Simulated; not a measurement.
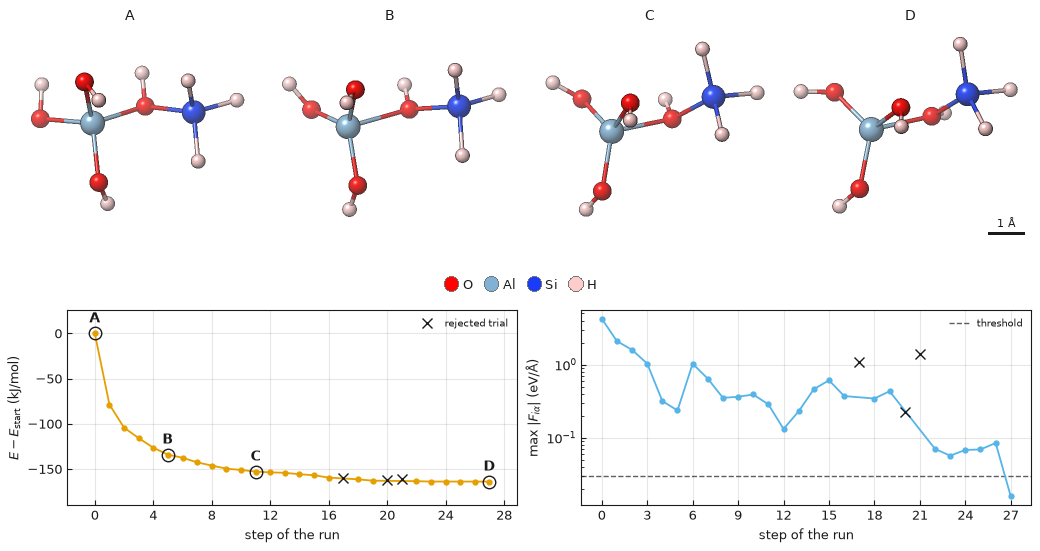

Frames of a relaxation of AlSiH7O4 (coarse preliminary run), marked on the history of the run. The picture is a ball-and-stick view, seen at a tilt.

The start comes from a force field.

Theory: RKS PBE-D4/def2-SVP. (force threshold 0.03 eV/Å; at most 200 steps)

Question: Describe the path.

Answer: After 24 accepted moves (27 points after the start) the energy has fallen by 163.9 kJ/mol. Largest force component: 4.3 eV/Å at the start, 0.016 eV/Å at the end. The line search rejected the trial steps at points 17, 20, 21 of the run, counted from 0. An H atom moves most after the best rigid fit: 1.44 Å. Largest moves by element: H 1.44 Å, O 1.27 Å, Si 0.67 Å, Al 0.27 Å. Near-neighbour distances that change, for instance: O–Si 3.466 → 2.092 Å, Al–O 1.814 → 1.727 Å, H–Si 1.447 → 1.531 Å, O–Si 1.733 → 1.811 Å. Among the angles between lasting bonds that change: O–Al–O 109.5° → 79.1°, Al–O–H 106.0° → 134.1°, O–Si–H 111.2° → 91.0°. Among other motions, groups turn about Al–O by about 25°. From step 0 to 5: an H atom moves most (0.54 Å), energy −134.0 kJ/mol. From step 5 to 11: H atoms move most (0.83 Å), energy −18.8 kJ/mol. From step 11 to 27: an H atom moves most (0.72 Å), energy −11.1 kJ/mol.

```json
{"step": "0", "E − E(0), kJ/mol": "0.00", "largest force component, eV/Å": "4.2505", "note": ""}
{"step": "1", "E − E(0), kJ/mol": "-78.57", "largest force component, eV/Å": "2.0945", "note": ""}
{"step": "2", "E − E(0), kJ/mol": "-104.19", "largest force component, eV/Å": "1.5903", "note": ""}
{"step": "3", "E − E(0), kJ/mol": "-115.69", "largest force component, eV/Å": "1.0324", "note": ""}
{"step": "4", "E − E(0), kJ/mol": "-126.38", "largest force component, eV/Å": "0.3175", "note": ""}
{"step": "5", "E − E(0), kJ/mol": "-134.00", "largest force component, eV/Å": "0.2362", "note": ""}
{"step": "6", "E − E(0), kJ/mol": "-137.48", "largest force component, eV/Å": "1.0281", "note": ""}
{"step": "7", "E − E(0), kJ/mol": "-142.55", "largest force component, eV/Å": "0.6423", "note": ""}
{"step": "8", "E − E(0), kJ/mol": "-146.10", "largest force component, eV/Å": "0.3510", "note": ""}
{"step": "9", "E − E(0), kJ/mol": "-149.53", "largest force component, eV/Å": "0.3629", "note": ""}
{"step": "10", "E − E(0), kJ/mol": "-150.93", "largest force component, eV/Å": "0.3903", "note": ""}
{"step": "11", "E − E(0), kJ/mol": "-152.79", "largest force component, eV/Å": "0.2856", "note": ""}
{"step": "12", "E − E(0), kJ/mol": "-153.62", "largest force component, eV/Å": "0.1318", "note": ""}
{"step": "13", "E − E(0), kJ/mol": "-154.10", "largest force component, eV/Å": "0.2300", "note": ""}
{"step": "14", "E − E(0), kJ/mol": "-155.71", "largest force component, eV/Å": "0.4617", "note": ""}
{"step": "15", "E − E(0), kJ/mol": "-156.78", "largest force component, eV/Å": "0.6106", "note": ""}
{"step": "16", "E − E(0), kJ/mol": "-159.43", "largest force component, eV/Å": "0.3716", "note": ""}
{"step": "17", "E − E(0), kJ/mol": "-159.31", "largest force component, eV/Å": "1.0810", "note": "rejected"}
{"step": "18", "E − E(0), kJ/mol": "-161.33", "largest force component, eV/Å": "0.3437", "note": ""}
{"step": "19", "E − E(0), kJ/mol": "-162.80", "largest force component, eV/Å": "0.4325", "note": ""}
{"step": "20", "E − E(0), kJ/mol": "-162.51", "largest force component, eV/Å": "0.2250", "note": "rejected"}
{"step": "21", "E − E(0), kJ/mol": "-161.29", "largest force component, eV/Å": "1.3748", "note": "rejected"}
{"step": "22", "E − E(0), kJ/mol": "-163.39", "largest force component, eV/Å": "0.0703", "note": ""}
{"step": "23", "E − E(0), kJ/mol": "-163.77", "largest force component, eV/Å": "0.0568", "note": ""}
{"step": "24", "E − E(0), kJ/mol": "-163.79", "largest force component, eV/Å": "0.0681", "note": ""}
{"step": "25", "E − E(0), kJ/mol": "-163.79", "largest force component, eV/Å": "0.0691", "note": ""}
{"step": "26", "E − E(0), kJ/mol": "-163.81", "largest force component, eV/Å": "0.0847", "note": ""}
{"step": "27", "E − E(0), kJ/mol": "-163.86", "largest force component, eV/Å": "0.0158", "note": ""}
```

The run behind this (13 atoms in its input) needed 39 s (wall time) on 4 threads of Arm Neoverse V2. The command was `dft run in.yaml --threads 4 --pin off --events-out ev --progress --plain --max-ram 11315MiB`. The host was shared, and the program was a development build.
